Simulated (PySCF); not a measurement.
# C5H6FO+: runs on many settings, part 2 of 2

PySCF 2.14.0. Atoms count from 0. The steps go on from the part before.

## Step 4: Spin-spin couplings: KT2/aug-cc-pVDZ

What the job is given:

```
{"job": {"kind": "j", "xc": "KT2", "basis": "aug-cc-pVDZ"}, "charge": 1, "multiplicity": 1}
C      2.056792    -0.465156    -0.639586
O      1.540766     0.816185    -0.225607
C      0.353127     0.957575     0.114677
C     -0.687774     1.772003     0.564755
C     -0.953586     0.450191     0.344496
C     -1.836467    -0.705132     0.324197
F     -1.152179    -1.804482    -0.097188
H      2.453264    -0.340794    -1.647794
H      1.293971    -1.243387    -0.620642
H      2.875889    -0.715284     0.035471
H     -1.030711     2.737879     0.864316
H     -2.236325    -0.914747     1.328558
H     -2.681156    -0.544366    -0.363382
```

With the program's defaults for keys left out, this is: KT2/aug-cc-pVDZ indirect spin-spin coupling, non-relativistic, gas phase.

Log:

```text
coarse grid: 11328 points
cycle   1  E = -374.5673168356  dE =  1.423e+00  |g| = 7.081e-01  |ddm| = 1.475e+01
cycle   2  E = -374.1593021574  dE =  4.080e-01  |g| = 1.634e+00  |ddm| = 4.108e+00
cycle   3  E = -374.6503009776  dE = -4.910e-01  |g| = 2.012e-01  |ddm| = 2.566e+00
cycle   4  E = -374.6574929824  dE = -7.192e-03  |g| = 1.110e-01  |ddm| = 5.858e-01
cycle   5  E = -374.6601515798  dE = -2.659e-03  |g| = 1.799e-02  |ddm| = 2.236e-01
cycle   6  E = -374.6602140757  dE = -6.250e-05  |g| = 6.917e-03  |ddm| = 6.251e-02
cycle   7  E = -374.6602244040  dE = -1.033e-05  |g| = 1.937e-03  |ddm| = 1.756e-02
cycle   8  E = -374.6602252663  dE = -8.623e-07  |g| = 6.327e-04  |ddm| = 6.707e-03
final grid: 111088 points
cycle   9  E = -374.6943576217  dE = -1.315e-04  |g| = 1.824e-02  |ddm| = 8.783e-01
cycle  10  E = -374.6942006028  dE =  1.570e-04  |g| = 3.525e-02  |ddm| = 8.468e-02
cycle  11  E = -374.6944150298  dE = -2.144e-04  |g| = 2.418e-03  |ddm| = 5.184e-02
cycle  12  E = -374.6944162880  dE = -1.258e-06  |g| = 8.923e-04  |ddm| = 7.823e-03
cycle  13  E = -374.6944164734  dE = -1.853e-07  |g| = 1.971e-04  |ddm| = 2.060e-03
cycle  14  E = -374.6944164816  dE = -8.272e-09  |g| = 7.320e-05  |ddm| = 6.065e-04
cycle  15  E = -374.6944164827  dE = -1.085e-09  |g| = 2.004e-05  |ddm| = 1.868e-04
cycle  16  E = -374.6944164828  dE = -8.640e-11  |g| = 7.852e-06  |ddm| = 5.954e-05
converged SCF energy = -374.6944164828

Indirect spin-spin couplings (Hz)
  i      j    bonds     total        FC       PSO       DSO        SD
  0 C    1 O    1     12.347    13.971    -1.499    -0.125         -
  0 C    2 C    2     -1.137    -0.720    -0.359    -0.059         -
  0 C    3 C    3      3.562     3.759    -0.092    -0.105         -
  0 C    4 C    3      0.178     0.232    -0.038    -0.016         -
  0 C    5 C    4      0.476     0.524    -0.025    -0.023         -
  0 C    6 F    5      1.669     1.539    -0.218     0.108     0.241
  0 C    7 H    1    160.718   160.313    -0.254     0.659         -
  0 C    8 H    1    163.045   162.579    -0.293     0.758         -
  0 C    9 H    1    160.577   160.171    -0.253     0.659         -
  0 C   10 H    4      0.980     1.108     0.254    -0.383         -
  1 O    2 C    1      6.054    -1.132     7.341    -0.155         -
  1 O    3 C    2     -5.860    -7.293     1.373     0.059         -
  1 O    4 C    2      5.997     3.872     2.076     0.050         -
  1 O    5 C    3     -0.433    -0.623     0.159     0.031         -
  1 O    6 F    4      0.396     0.208     0.044     0.041     0.102
  1 O    7 H    2     -4.659    -4.296    -0.425     0.061         -
  1 O    8 H    2      1.744     2.000    -0.374     0.119         -
  1 O    9 H    2     -4.498    -4.134    -0.426     0.062         -
  1 O   10 H    3      2.297     1.903     0.176     0.218         -
  2 C    3 C    1     60.407    63.144    -2.977     0.241         -
  2 C    4 C    1     36.797    39.495    -2.985     0.286         -
  2 C    5 C    2     -2.833    -2.231    -0.581    -0.022         -
  2 C    6 F    3      4.842     4.032     0.697     0.045     0.068
  2 C    7 H    3      4.464     4.719     0.191    -0.445         -
  2 C    8 H    3      4.317     4.500    -0.374     0.191         -
  2 C    9 H    3      4.358     4.613     0.185    -0.439         -
  2 C   10 H    2     -1.230    -0.926     0.293    -0.597         -
  2 C   11 H    3      1.035     1.161     0.144    -0.271         -
  2 C   12 H    3      1.059     1.187     0.145    -0.272         -
  3 C    4 C    1     44.767    50.746    -6.174     0.196         -
  3 C    5 C    2     -6.210    -5.462    -0.682    -0.066         -
  3 C    6 F    3      9.147     9.940    -1.007    -0.357     0.571
  3 C    7 H    4     -0.269    -0.134     0.230    -0.365         -
  3 C    8 H    4     -0.782    -0.569     0.090    -0.303         -
  3 C    9 H    4     -0.288    -0.153     0.229    -0.363         -
  3 C   10 H    1    276.597   277.237    -1.337     0.698         -
  3 C   11 H    3      3.090     3.262     0.046    -0.218         -
  3 C   12 H    3      3.081     3.254     0.046    -0.218         -
  4 C    5 C    1     82.088    84.036    -2.243     0.295         -
  4 C    6 F    2     16.859    21.676    -4.532     0.075    -0.359
  4 C    7 H    4     -0.206    -0.056     0.085    -0.235         -
  4 C    8 H    4     -0.309    -0.262    -0.312     0.265         -
  4 C    9 H    4     -0.199    -0.050     0.082    -0.231         -
  4 C   10 H    2     -2.034    -1.017    -0.310    -0.707         -
  4 C   11 H    2     -2.091    -1.913    -0.163    -0.016         -
  4 C   12 H    2     -2.161    -1.982    -0.163    -0.016         -
  5 C    6 F    1   -176.565  -212.874    19.640     0.811    15.859
  5 C    7 H    5     -0.240    -0.162     0.129    -0.207         -
  5 C    9 H    5     -0.242    -0.165     0.127    -0.204         -
  5 C   10 H    3     -0.983    -0.741     0.048    -0.291         -
  5 C   11 H    1    172.120   171.433    -0.319     1.006         -
  5 C   12 H    1    171.941   171.254    -0.318     1.006         -
  6 F    8 H    6      1.578     1.499    -2.526     1.988     0.617
  6 F   10 H    4      5.359     5.649     0.694    -1.394     0.410
  6 F   11 H    2     27.411    22.882     9.352    -1.222    -3.602
  6 F   12 H    2     27.383    22.867     9.344    -1.219    -3.609
  7 H    8 H    2    -13.283   -12.620     1.902    -2.565         -
  7 H    9 H    2    -15.662   -14.997     2.026    -2.691         -
  7 H   10 H    5     -0.553    -0.198     0.879    -1.234         -
  8 H    9 H    2    -13.313   -12.653     1.899    -2.559         -
  8 H   10 H    5     -0.566    -0.115     0.908    -1.359         -
  8 H   11 H    6     -0.183    -0.026     0.407    -0.564         -
  8 H   12 H    6     -0.184    -0.028     0.404    -0.560         -
  9 H   10 H    5     -0.559    -0.203     0.878    -1.233         -
 10 H   11 H    4     -1.916    -1.676     0.617    -0.857         -
 10 H   12 H    4     -1.918    -1.679     0.616    -0.855         -
 11 H   12 H    2    -23.116   -22.619     1.644    -2.142         -
```

Wall time 58 s (1 thread of Arm Neoverse N1, shared host); peak memory 0.71 GiB.

This basis has no tight s functions, so the Fermi-contact terms are rough.

Beyond four bonds or across contacts, the largest of 1 Hz or more: C0–F6 1.7 Hz, F6–H8 1.6 Hz.

A choice of the couplings up to four bonds, sorted by the number of bonds, with means over like pairs; isotopes 13C, 19F, 1H, 17O:

| pair | bonds | J (Hz) | Fermi contact (Hz) | dihedral (°) |
| --- | --- | --- | --- | --- |
| C3–H10 | 1 | 276.6 | 277.2 | – |
| C5–F6 | 1 | -176.6 | -212.9 | – |
| C5–H11 | 1 | 172.0 | 171.3 | – |
| C0–H7 | 1 | 161.4 | 161.0 | – |
| C4–C5 | 1 | 82.1 | 84.0 | – |
| C2–C3 | 1 | 60.4 | 63.1 | – |
| C3–C4 | 1 | 44.8 | 50.7 | – |
| C2–C4 | 1 | 36.8 | 39.5 | – |
| C0–O1 | 1 | 12.3 | 14.0 | – |
| F6–H11 | 2 | 27.4 | 22.9 | – |
| H11–H12 | 2 | -23.1 | -22.6 | – |
| C4–F6 | 2 | 16.9 | 21.7 | – |
| H7–H8 | 2 | -14.1 | -13.4 | – |
| C3–C5 | 2 | -6.2 | -5.5 | – |
| O1–C4 | 2 | 6.0 | 3.9 | – |
| O1–C3 | 2 | -5.9 | -7.3 | – |
| C2–C5 | 2 | -2.8 | -2.2 | – |
| O1–H7 | 2 | -2.5 | -2.1 | – |
| C3–F6 | 3 | 9.1 | 9.9 | -180 |
| C2–F6 | 3 | 4.8 | 4.0 | 0 |
| C2–H7 | 3 | 4.4 | 4.6 | – |
| C0–C3 | 3 | 3.6 | 3.8 | 180 |
| C3–H11 | 3 | 3.1 | 3.3 | -60 |
| O1–H10 | 3 | 2.3 | 1.9 | 0 |
| C2–H11 | 3 | 1.0 | 1.2 | 119 |
| F6–H10 | 4 | 5.4 | 5.6 | – |
| H10–H11 | 4 | -1.9 | -1.7 | – |

Means hide unlike values in this fixed geometry: O1–H7 from -4.7 to 1.7 Hz. They hold only if the pairs exchange fast.

The spin-dipole term was solved for some atoms only; pairs without it lack that part.

The response was solved for the nuclei of C, F, H alone, so couplings that need other nuclei can be missing.

Quadrupole couplings from the field gradients of the same density:

| atom | isotope | eQq/h (MHz) | η |
| --- | --- | --- | --- |
| O1 | 17O | -9.071 | 0.05 |

Shifts (PBE0/pcSseg-1, unscaled) and these couplings together give the proton spectrum at 500 MHz below.

1H NMR δ 8.66 (dt, J = 5.4, 1.9 Hz, 1H), 6.60 (dd, J = 27.4, 1.9 Hz, 2H), 5.35 (s, 3H). The letters are first-order; like nuclei with unlike couplings give more lines.

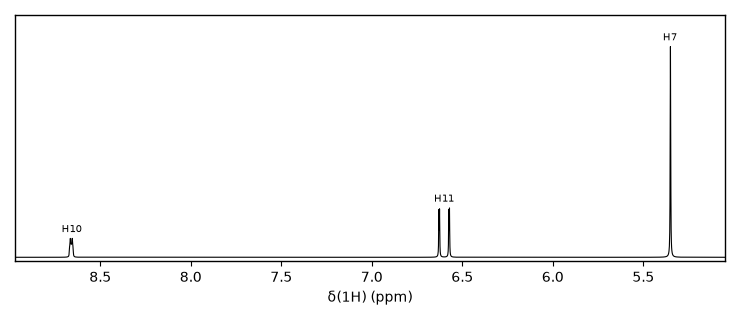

Simulated proton spectrum at 500 MHz, by exact diagonalisation of each spin system; lines 1.2 Hz wide, exchangeable protons uncoupled.

## Step 5: Spin-spin couplings: PBE0/SBKJC-VDZ

The job, as its differences from that of step 4:

```diff
@@ -1,2 +1,2 @@
-{"job": {"kind": "j", "xc": "KT2", "basis": "aug-cc-pVDZ"}, "charge": 1, "multiplicity": 1}
+{"job": {"kind": "j", "xc": "PBE0", "basis": "SBKJC-VDZ", "scf": {"diis": false, "max_cycle": 94}}, "charge": 1, "multiplicity": 1}
 C      2.056792    -0.465156    -0.639586
```

With the program's defaults for keys left out, this is: PBE0/SBKJC-VDZ indirect spin-spin coupling, non-relativistic, gas phase.

Log:

```text
final grid: 111088 points
cycle   1  E = -69.5886271100  dE = -1.750e+00  |g| = 2.950e+00  |ddm| = 1.108e+01
cycle   2  E = -69.2217115233  dE =  3.669e-01  |g| = 3.007e+00  |ddm| = 1.044e+01
cycle   3  E = -53.1440810853  dE =  1.608e+01  |g| = 6.481e+00  |ddm| = 1.350e+02
cycle   4  E = -29.3645297651  dE =  2.378e+01  |g| = 7.391e+00  |ddm| = 1.356e+02
cycle   5  E = 19.2569070383  dE =  4.862e+01  |g| = 6.211e+00  |ddm| = 4.086e+02
cycle   6  E = 2.6971159868  dE = -1.656e+01  |g| = 6.561e+00  |ddm| = 3.909e+02
cycle   7  E = 16.9161707231  dE =  1.422e+01  |g| = 6.836e+00  |ddm| = 1.836e+02
cycle   8  E = 5.4979867435  dE = -1.142e+01  |g| = 6.899e+00  |ddm| = 1.958e+02
cycle   9  E = 16.7727975097  dE =  1.127e+01  |g| = 7.024e+00  |ddm| = 1.982e+02
cycle  10  E = 5.5755120151  dE = -1.120e+01  |g| = 6.894e+00  |ddm| = 1.983e+02
[... 74 cycles left out ...]
cycle  85  E = 16.7672709543  dE =  1.119e+01  |g| = 7.030e+00  |ddm| = 1.983e+02
cycle  86  E = 5.5782110364  dE = -1.119e+01  |g| = 6.893e+00  |ddm| = 1.983e+02
cycle  87  E = 16.7672709543  dE =  1.119e+01  |g| = 7.030e+00  |ddm| = 1.983e+02
cycle  88  E = 5.5782110364  dE = -1.119e+01  |g| = 6.893e+00  |ddm| = 1.983e+02
cycle  89  E = 16.7672709543  dE =  1.119e+01  |g| = 7.030e+00  |ddm| = 1.983e+02
cycle  90  E = 5.5782110364  dE = -1.119e+01  |g| = 6.893e+00  |ddm| = 1.983e+02
cycle  91  E = 16.7672709543  dE =  1.119e+01  |g| = 7.030e+00  |ddm| = 1.983e+02
cycle  92  E = 5.5782110364  dE = -1.119e+01  |g| = 6.893e+00  |ddm| = 1.983e+02
cycle  93  E = 16.7672709543  dE =  1.119e+01  |g| = 7.030e+00  |ddm| = 1.983e+02
cycle  94  E = 5.5782110364  dE = -1.119e+01  |g| = 6.893e+00  |ddm| = 1.983e+02
SCF not converged, last energy = 5.5782110364
```

Wall time 28 s (1 thread of Arm Neoverse N1, shared host); peak memory 0.48 GiB.

Why it failed: The SCF swings between two densities 11.19 Eh apart: plain iteration without DIIS overshoots. The remedy is to turn DIIS on. Numbers printed on the way are no properties of the molecule.

## Step 6: NMR shieldings: HCTH407/aug-pcSseg-1

The job, as its differences from that of step 5:

```diff
@@ -1,2 +1,2 @@
-{"job": {"kind": "j", "xc": "PBE0", "basis": "SBKJC-VDZ", "scf": {"diis": false, "max_cycle": 94}}, "charge": 1, "multiplicity": 1}
+{"job": {"kind": "nmr", "xc": "HCTH407", "basis": "aug-pcSseg-1", "pop": true, "scf": {"conv": 1e-08}}, "charge": 1, "multiplicity": 1}
 C      2.056792    -0.465156    -0.639586
```

With the program's defaults for keys left out, this is: GIAO HCTH407/aug-pcSseg-1 NMR shielding, non-relativistic, gas phase.

Log:

```text
final grid: 111088 points
cycle   1  E = -368.6778572416  dE =  1.331e+00  |g| = 6.875e-01  |ddm| = 6.130e+00
cycle   2  E = -368.3350178220  dE =  3.428e-01  |g| = 1.540e+00  |ddm| = 2.719e+00
cycle   3  E = -368.7488412878  dE = -4.138e-01  |g| = 2.218e-01  |ddm| = 1.796e+00
cycle   4  E = -368.7577601580  dE = -8.919e-03  |g| = 1.084e-01  |ddm| = 5.050e-01
cycle   5  E = -368.7600852608  dE = -2.325e-03  |g| = 1.817e-02  |ddm| = 1.478e-01
cycle   6  E = -368.7601480872  dE = -6.283e-05  |g| = 6.653e-03  |ddm| = 4.416e-02
cycle   7  E = -368.7601573038  dE = -9.217e-06  |g| = 2.546e-03  |ddm| = 1.258e-02
cycle   8  E = -368.7601588088  dE = -1.505e-06  |g| = 7.019e-04  |ddm| = 4.797e-03
cycle   9  E = -368.7601589427  dE = -1.340e-07  |g| = 1.597e-04  |ddm| = 1.485e-03
cycle  10  E = -368.7601589483  dE = -5.529e-09  |g| = 5.437e-05  |ddm| = 3.189e-04
converged SCF energy = -368.7601589483

GIAO shielding tensors (ppm)
atom      isotropic    diamagn.    paramagn.     s11        s22        s33       span
  0 C      108.747     245.537    -136.790     66.625     77.508    182.107    115.482
  1 O      146.944     387.932    -240.988    -35.823    124.155    352.502    388.325
  2 C       18.001     223.330    -205.329    -54.455    -20.761    129.218    183.673
  3 C       42.446     242.624    -200.178    -65.034     13.567    178.805    243.840
  4 C       15.855     219.334    -203.479   -118.425      0.563    165.427    283.853
  5 C      101.650     238.282    -136.632     78.069     80.682    146.200     68.132
  6 F      400.538     494.897     -94.360    367.553    382.623    451.437     83.884
  7 H       26.260      27.596      -1.337     23.372     24.459     30.947      7.576
  8 H       26.409      27.796      -1.387     22.947     26.747     29.532      6.585
  9 H       26.266      27.675      -1.409     23.384     24.458     30.955      7.570
 10 H       23.164      34.908     -11.744     22.735     23.136     23.620      0.885
 11 H       25.001      19.988       5.013     20.976     24.632     29.394      8.418
 12 H       25.002      19.938       5.063     20.969     24.633     29.403      8.433
```

Wall time 58 s (1 thread of Arm Neoverse N1, shared host); peak memory 0.68 GiB.

This run: δ C4 168.2, C2 166.1, C3 141.6, C5 82.4, H10 8.48, H11 6.65 ppm (means over like atoms).

## Step 7: Comparing the runs: NMR shifts

Shifts (ppm) of some atoms, chosen among heavy atoms and hydrogens apart, means over like atoms, with basis size and wall time:

| run | C2 | C4 | C3 | C5 | H10 | H11 | O1 | functions | time |
| --- | --- | --- | --- | --- | --- | --- | --- | --- | --- |
| PBE0/pcSseg-1 | 174.0 | 173.1 | 148.2 | 80.5 | 8.66 | 6.60 | 179.3 | 149 | 23 s |
| HCTH407/aug-pcSseg-1 | 166.1 | 168.2 | 141.6 | 82.4 | 8.48 | 6.65 | 176.5 | 236 | 58 s |

## Step 8: Results

What follows sums up all 2 parts.

| quantity | value |
| --- | --- |
| 13C shifts against TMS (PBE0/pcSseg-1) | 174.0, 173.1, 148.2, 80.5, 75.4 ppm |
| 1H shifts against TMS (PBE0/pcSseg-1, means over atoms taken as alike) | 8.66, 6.60, 5.35 ppm |
| 17O shifts against H2O (PBE0/pcSseg-1) | 179.3 ppm |
| 19F shifts against CFCl3 (PBE0/pcSseg-1) | -254.2 ppm |
| lowest singlet (PBE0/def2-SVPD) | 6.45 eV (192 nm), f = 0.000 |
| brightest single state of those computed | state 6, 7.82 eV, f = 0.234 |
| lowest triplet | 5.26 eV |
| largest coupling of the table (KT2/aug-cc-pVDZ) | 1J(C,H) C3–H10, 276.6 Hz |
| range of the shift of C2 | 166.1 to 174.0 ppm |
| property runs in this session | 5, of which 1 failed and 0 gave unsound results |

**Reading.** Single values in the summary come from the first sound run of each kind (PBE0/pcSseg-1; PBE0/def2-SVPD; KT2/aug-cc-pVDZ), which need not be the best level. At PBE0/pcSseg-1: Shielding is most anisotropic at O1 (span 410 ppm, paramagnetic term -235 ppm). The lowest singlet, at 6.45 eV, is HOMO−1→LUMO 0.97 and is dark; of the 6 states computed, the strongest absorption comes from state 6 at 7.82 eV (the last computed, so partners may be missing). The lowest triplet lies 1.19 eV below the lowest singlet (triplets in Tamm-Dancoff, singlets in full TDDFT). Of the pairs tabulated at KT2/aug-cc-pVDZ, C3–H10 couples most strongly (276.6 Hz; Fermi contact 277.2 Hz). Couplings across rotatable bonds belong to this one conformer; where others are populated, the observed values are averages. In ppm, C2 moves most: its shift spreads over 7.9 ppm, from 166.1 (HCTH407/aug-pcSseg-1) to 174.0 (PBE0/pcSseg-1). Part of that comes from the computed reference. Couplings from bases without tight functions are rough.
